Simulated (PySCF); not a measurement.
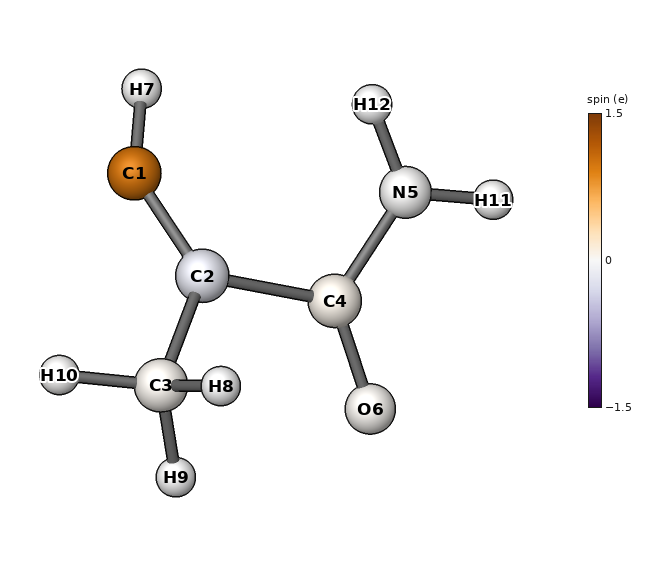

Atoms are coloured by their Mulliken spin populations. The species is neutral and a spin doublet. The computed structure is the end point of a GFN2-xTB optimisation. No frequency run is at hand to confirm it as a minimum. Level of theory: UKS B3LYP, pcH-1 on C H N O, non-relativistic (PySCF 2.14.0).

List the Mulliken spin populations.

| atom | value (e) |
| --- | --- |
| C1 | 1.02 |
| C2 | −0.16 |
| C3 | 0.05 |
| C4 | 0.06 |
| N5 | 0.01 |
| O6 | 0.03 |
| H7 | 0.00 |
| H8 | 0.00 |
| H9 | 0.00 |
| H10 | 0.00 |
| H11 | 0.00 |
| H12 | 0.00 |

Mulliken values depend strongly on the basis set.

Run time: the PySCF run behind this (12 atoms in its input) took 31 s of wall time on one thread (processor not recorded).
